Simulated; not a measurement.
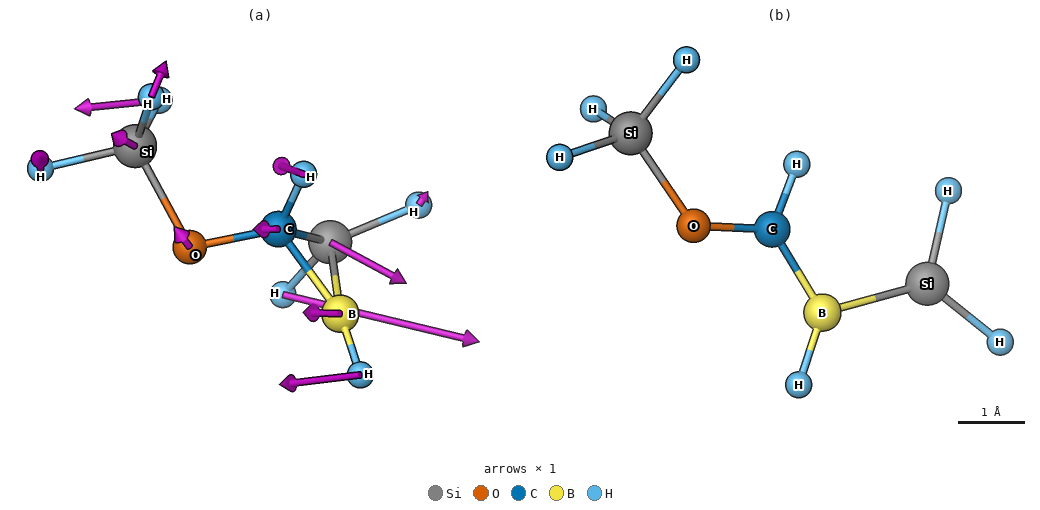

The structure of CH$_{7}$BOSi$_{2}$ (coarse preliminary run) before (left) and after (right) a relaxation, at one scale. The purple arrows give the displacements, at their true length.

Style: ball-and-stick. Shown from a free direction.

The start comes from a force field.

These are results of RKS PBE-D4/def2-SVP, not measurements. (force threshold 0.03 eV/Å; at most 200 steps)

Summarise the run.

Answer. The largest move after the best rigid fit is that of an H atom, 3.17 Å. Largest moves by element: H 3.17 Å, Si 1.34 Å, B 0.85 Å, C 0.54 Å, O 0.47 Å. Among the contacts that change: O–Si 2.686 → 4.058 Å, C–Si 1.798 → 2.744 Å, B–Si 2.001 → 1.893 Å, B–C 1.600 → 1.497 Å. Bonds break: C–Si (1.80 → 2.74 Å). Among the angles between lasting bonds that change: C–B–Si 58.6° → 107.5°, Si–B–H 154.6° → 127.1°, B–Si–H 108.6° → 130.0°. After 24 geometry steps the energy has fallen by 39.3 kcal/mol. Largest force component: 2.5 eV/Å at the start, 0.027 eV/Å at the end. The run took 32 s on 4 threads of Arm Neoverse V2, with other jobs on the host.
